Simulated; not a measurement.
**AlBr2F (SMILES [F][Al]([Br])[Br]): density, localisation and related maps**

Input

```
basis:
  gaussian:
    orbitals: def2-TZVPD
crystal:
  periodic: [false, false, false]
  atoms:
    - {symbol: Al, position_ang: [0.013611, 0.027356, 0.112272]}
    - {symbol: Br, position_ang: [1.422978, -1.601547, -0.438065]}
    - {symbol: Br, position_ang: [-1.391167, 0.921913, -1.360381]}
    - {symbol: F, position_ang: [0.010076, 0.591878, 1.665876]}
hamiltonian:
  xc: pbe0
output: {forces: true, orbitals: {seedname: orbitals}}
```

Run with:

```sh
dft run input.yaml --threads 2 --pin off --max-ram 5220MiB --events-out events.jsonl --progress --plain --runs-dir runs
```

Geometry: PBE0-D4/def2-SVP.

All numbers below come from an electronic-structure code, isolated molecule in a Gaussian basis; Kohn-Sham density functional theory, functional PBE0.

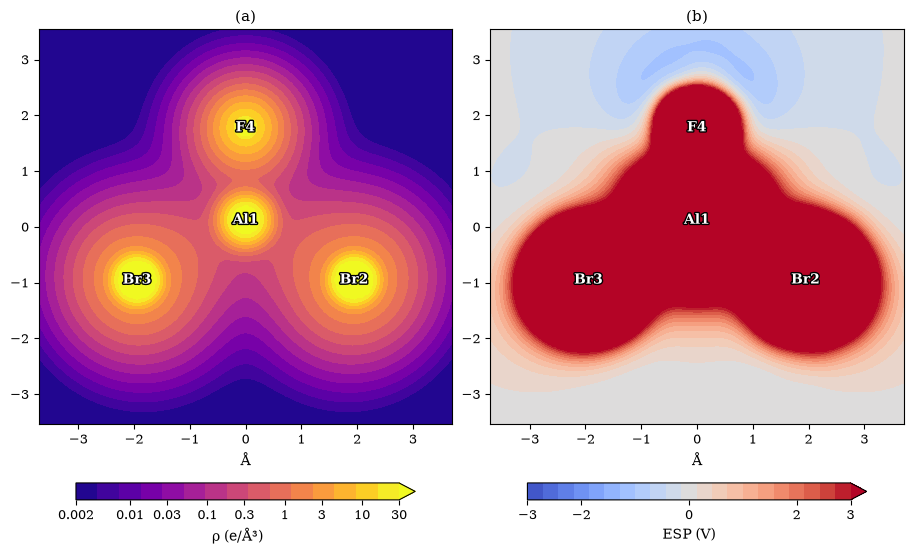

Figure 1. (a) total electron density; (b) electrostatic potential on the molecular plane.

### Describe what can be read from this map.

The plane passes through Al, Br and F nuclei.
Al–F (1.65 Å): ρ is about 0.91 e/Å³ halfway.
Al–Br (2.22 Å): ρ is about 0.7 e/Å³ halfway.
In this plane, outside the dense part of the molecule, the potential is most negative (−1.1 V) near F4.

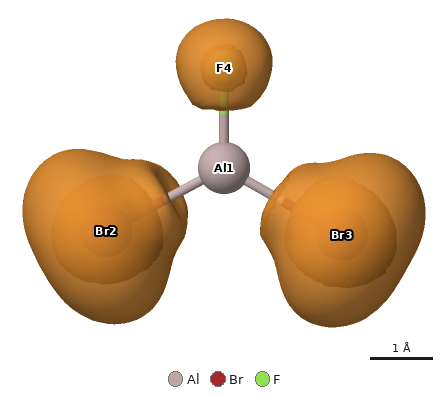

Figure 2. Isosurface of the electron localisation function at 0.75 (orange), seen across its widest extent. Core shells and regions of very low density are left out.

### What do the ELF domains correspond to?

The surface consists of two regions on Br in which the atom's valence shell and bonds are merged and one region wrapped around F (its valence shell). Profiles from the grid: Al–F (1.65 Å): the ELF peaks at about 0.85 in the valence shell of F, 0.6 Å from its nucleus, and is about 0.25 at the midpoint. Al–Br (2.22 Å): the ELF peaks at about 0.85 in the valence shell of Br, 1.1 Å from its nucleus, and is about 0.80 at the midpoint.

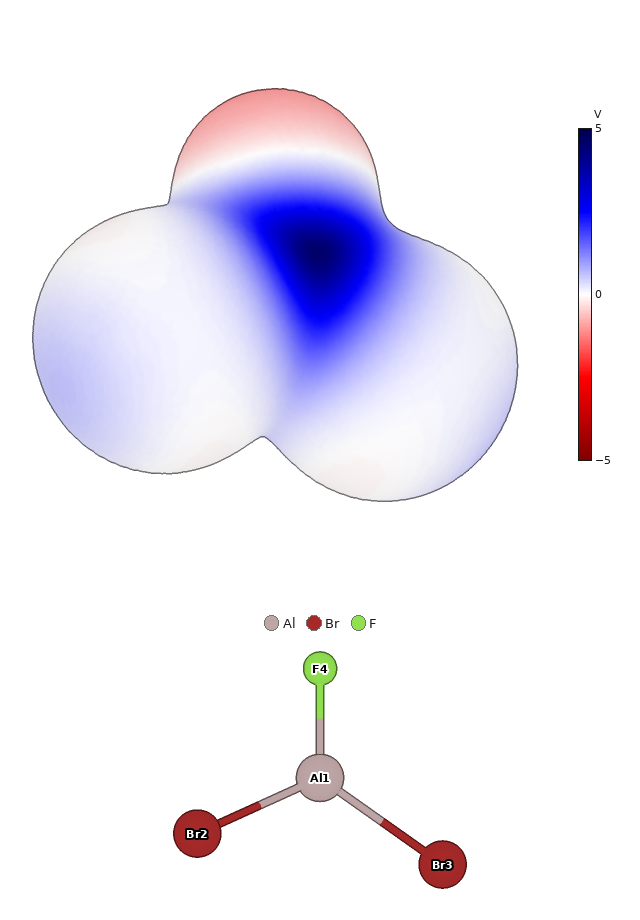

Figure 3. The molecular electrostatic potential painted on the density surface at 0.002 e/bohr³, seen at a tilt; the colour scale runs from red (negative) to blue (positive). The bare structure is drawn below in the same view.

### Where is the surface potential most negative and most positive?

The most negative region (about −1.0 V) lies over F4, the most positive (about +4.4 V) over Al1. Br2 shows a σ-hole: about +0.6 V at the tip opposite its bond, against about 0.0 V on its flanks. Br3 shows a σ-hole: about +0.6 V at the tip opposite its bond, against about 0.0 V on its flanks.

The run behind this (4 atoms in its input) took 9.3 s on 2 threads of Arm Neoverse V1. The host was shared, and the program was a development build.
